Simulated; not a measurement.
# Al₁₁Cu₈: single-point calculation

Al₁₁Cu₈ (C2/m, 19 atoms in the cell), computed with DFT, PBE, plane waves, PAW (unnamed code).

The structure was built on a prototype by a generator; it need not be a known phase. The run did not end well. Figures and captions count atoms from 1; the log counts them from 0 in places.

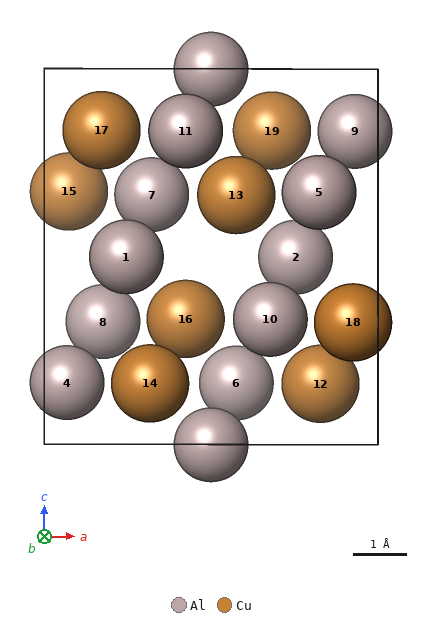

*The structure as given in the input (spheres-only view of the cell of the calculation, along the b axis; atoms are numbered from 1 in the order of the input). An atom can appear more than once, as a periodic image.*

Input file
```yaml
crystal:
  lattice:
    - [4.130349, 0.009163, -4.956574]
    - [4.130335, -0.009182, 4.956565]
    - [1.7e-05, -7.139429, 0.013353]
  atoms:
    - { symbol: Al, position: [0.2464462337, 0.246753058, 0.4991919538] }
    - { symbol: Al, position: [0.753235905, 0.7535104442, 0.4991898606] }
    - { symbol: Al, position: [0.4998538505, 0.5001170281, 0.9991933017] }
    - { symbol: Al, position: [0.0686945599, 0.4242263015, 0.1639380454] }
    - { symbol: Al, position: [0.8235114178, 0.1764526449, 0.6718509294] }
    - { symbol: Al, position: [0.5757464881, 0.931278952, 0.1639368604] }
    - { symbol: Al, position: [0.3222349725, 0.6777420684, 0.6648623339] }
    - { symbol: Al, position: [0.1761813222, 0.8237946528, 0.3265395393] }
    - { symbol: Al, position: [0.9310021051, 0.5760261678, 0.8344403213] }
    - { symbol: Al, position: [0.6774631424, 0.3225079862, 0.3335258053] }
    - { symbol: Al, position: [0.4239418165, 0.0689712707, 0.8344404482] }
    - { symbol: Cu, position: [0.8278256985, 0.6826105021, 0.1622221891] }
    - { symbol: Cu, position: [0.5757876131, 0.4241835871, 0.664293442] }
    - { symbol: Cu, position: [0.3173660111, 0.172149079, 0.1622255432] }
    - { symbol: Cu, position: [0.0743959429, 0.9255776447, 0.6726837882] }
    - { symbol: Cu, position: [0.4239090877, 0.5760672486, 0.3340867532] }
    - { symbol: Cu, position: [0.1718702375, 0.3176448079, 0.8361606435] }
    - { symbol: Cu, position: [0.9252983122, 0.0746724057, 0.3256924639] }
    - { symbol: Cu, position: [0.6823242589, 0.8280954134, 0.8361579089] }
basis:
  ecutrho_ratio: 12
kpoints:
  mp_grid: { grid: [5, 5, 5] }
hamiltonian:
  xc: pbe
  pseudopotentials: { kind: paw, source: jth }
scf:
  occupations: { method: gaussian, width: 0.1 }
output:
  forces: true
  eigenvalues: true
  stress: true
```

Run as:
```bash
dft run input.yaml --threads 4 --pin off --max-ram 9216MiB --backend cpu --events-out ev --progress --plain --runs-dir out
```

Output
```
Warning: at least one further symmetry operation maps every atom of the structure, as the run holds it, onto an atom to within 2.22e-5 (fractional), and is not used: no operation is sought that the atoms, as the run holds them, miss by more than 2.00e-5, twice crystal.symmetry.tolerance (1.0e-5). The run uses 1 unitary operations. The run imposes no operation that its atoms and lattice do not hold. Figures that only the operations left out would make equal are not made equal, and some can differ by far more than the structure misses those operations by: interpolated phonon frequencies and what the tetrahedron methods give by atom among them (crystal.symmetry.tolerance lists what is known). If the more symmetric structure is meant (of a frozen-density pass: in the run whose state it reads), write the positions to more decimals or symmetrise them. If the atoms are displaced on purpose, the operation is rightly left out
Warning: [file] the checks of this Al dataset prove no rule for summing its radial tables, as where they were carried onto another mesh than they were made on, and Gregory's rule is taken, under which a leading mesh point left out moves its sums only by what lay on the interval it spanned. That does not make them correct, and they differ from Quantum ESPRESSO's on this file; a re-export a fraction of a mesh step off can move them. hamiltonian.pseudopotentials.radial_quadrature: simpson_from_first_knot sums it by `pw.x`'s rule; on a PAW file no value gives `pw.x`'s numbers. What more to know: hamiltonian.pseudopotentials.radial_quadrature, in the input reference
Warning: [file] the checks of this Cu dataset prove no rule for summing its radial tables, as where they were carried onto another mesh than they were made on, and Gregory's rule is taken, under which a leading mesh point left out moves its sums only by what lay on the interval it spanned. That does not make them correct, and they differ from Quantum ESPRESSO's on this file; a re-export a fraction of a mesh step off can move them. hamiltonian.pseudopotentials.radial_quadrature: simpson_from_first_knot sums it by `pw.x`'s rule; on a PAW file no value gives `pw.x`'s numbers. What more to know: hamiltonian.pseudopotentials.radial_quadrature, in the input reference
Engine: dft, aarch64-unknown-linux-gnu
Pseudopotentials: kind: paw
Pseudopotential: Al, paw, valence charge 3, recommended cutoff 570 eV (normal), Al.paw
Pseudopotential: Cu, paw, valence charge 19, recommended cutoff 1350 eV (normal), Cu.paw
Functional definition: PBE
  parameter kappa = 0.804
  parameter beta = 0.06672455060314922
  exchange = pbe_x(kappa = kappa, mu = beta*pi^2/3)
  correlation = pbe_c(beta = beta)
Crystal: 19 atoms, lattice volume = 292.320 Å³
Basis set: ecut = 1350 eV, 32935 PW (Γ), exchange–correlation on 270×270×300 points (8 copies of the dense FFT grid, shifted against one another)
Bands: 112, of which v1, the nominal top of the filled ones, is band 93 counted from 1 (92 counted from 0)
Symmetry: 1 space group operations
Space group: P1 (ITA 1), of the structure as read, at distance tolerance 6.6e-5 Å
k-points: 63 of 125 (time reversal used)
Non-local potential: Al, projectors of the file, l = 0: 2, l = 1: 2
Non-local potential: Cu, projectors of the file, l = 0: 2, l = 1: 2, l = 2: 2
PAW form: soft (Blöchl's): semilocal exchange-correlation on the pseudo side does not see the compensation charge
PAW one-centre angular grid: Al, 110 points (default); XC on 64 Gauss nodes
PAW one-centre angular grid: Cu, 590 points (default); XC on 64 Gauss nodes
Initial density: superposition of atomic densities (chi_scale 0.1, normalization cell, long waves kept (reshape's long-wave potential 0.01 eV rms))
Initial wavefunctions: pseudopotential atomic-orbital guess
Functional: x = pbe(κ = 0.804, μ = 0.2195149727645171), c = pbe(β = 0.06672455060314922)
SCF iter   1: F=—  HF=-58930.645752 eV  |F-HF|=—  |Δ(HF+E_count)|=         —  Δρ=2.07e-1  dr2=1.30e2  ethr=3.10e-3  ⟨swp⟩=11.5  Hψ=43301  notcnv=0  defer=38
preconditioner: auto → Kerker (q_TF=auto, 2.528 Å⁻¹)  [metal: Δε(μ)=0.013 eV  Ē_g=5.926 eV  σ=0.100 eV  W_gap=0.08  n_scr=80 (ndim 8)  ℏωp=23.9 eV  f_vac=0.004  D(μ)=6.14/eV (n_scr^D=28)]
SCF iter   2: F=—  HF=-58913.801814 eV  |F-HF|=—  |Δ(HF+E_count)|=    1.68e1  Δρ=7.18e-2  dr2=1.81e1  ethr=3.10e-3  ⟨swp⟩=2.3  Hψ=14505  notcnv=0  defer=703
SCF iter   3: F=—  HF=-58911.192965 eV  |F-HF|=—  |Δ(HF+E_count)|=    2.61e0  Δρ=2.91e-2  dr2=3.33e0  ethr=3.10e-3  ⟨swp⟩=2.9  Hψ=11514  notcnv=0  defer=727
SCF iter   4: F=—  HF=-58910.498271 eV  |F-HF|=—  |Δ(HF+E_count)|=   6.95e-1  Δρ=2.42e-3  dr2=4.32e-2  ethr=1.80e-3  ⟨swp⟩=2.2  Hψ=9923  notcnv=0  defer=727
SCF iter   5: F=—  HF=-58910.494363 eV  |F-HF|=—  |Δ(HF+E_count)|=   3.91e-3  Δρ=1.09e-3  dr2=4.00e-3  ethr=2.33e-5  ⟨swp⟩=2.5  Hψ=12041  notcnv=0  defer=724
SCF iter   6: F=—  HF=-58910.493531 eV  |F-HF|=—  |Δ(HF+E_count)|=   8.32e-4  Δρ=5.96e-4  dr2=1.33e-3  ethr=2.16e-6  ⟨swp⟩=2.0  Hψ=12163  notcnv=0  defer=724
SCF iter   7: F=—  HF=-58910.493307 eV  |F-HF|=—  |Δ(HF+E_count)|=   2.23e-4  Δρ=2.24e-4  dr2=2.90e-4  ethr=7.20e-7  ⟨swp⟩=2.2  Hψ=8806  notcnv=0  defer=724
SCF iter   8: F=—  HF=-58910.493281 eV  |F-HF|=—  |Δ(HF+E_count)|=   2.70e-5  Δρ=6.12e-5  dr2=2.31e-5  ethr=1.57e-7  ⟨swp⟩=2.0  Hψ=9987  notcnv=0  defer=724
SCF iter   9: F=—  HF=-58910.493249 eV  |F-HF|=—  |Δ(HF+E_count)|=   3.11e-5  Δρ=1.51e-5  dr2=1.08e-6  ethr=1.25e-8  ⟨swp⟩=2.0  Hψ=10171  notcnv=0  defer=724
SCF iter  10: F=—  HF=-58910.493250 eV  |F-HF|=—  |Δ(HF+E_count)|=   2.92e-7  Δρ=1.02e-5  dr2=2.60e-7  ethr=5.85e-10  ⟨swp⟩=2.0  Hψ=11304  notcnv=0  defer=724
```

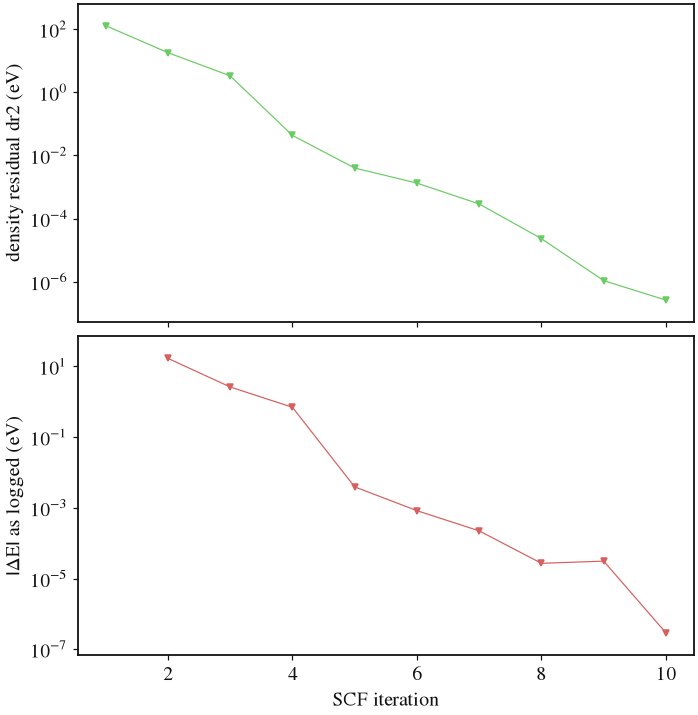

*Convergence of the self-consistent field: density residual dr2 and size of the energy change against the SCF iteration.*

The run ended after 10 iterations.

Outcome

- outcome: stopped at the time limit
- space group (tolerance 0.01 Å): C2/m (12)
- hardware: 4 threads of Arm Neoverse V1, 24 GiB of memory available, shared host
- wall time: 6.8 min (CPU time 27 min)
- peak memory: 8.2 GiB

What went wrong

Settings chosen away from the usual ones: hamiltonian.pseudopotentials set to {"kind": "paw", "source": "jth"}; basis.ecutrho_ratio set to 12; basis.ecutwfc removed. The run was cut off by its time limit, so the output is incomplete.
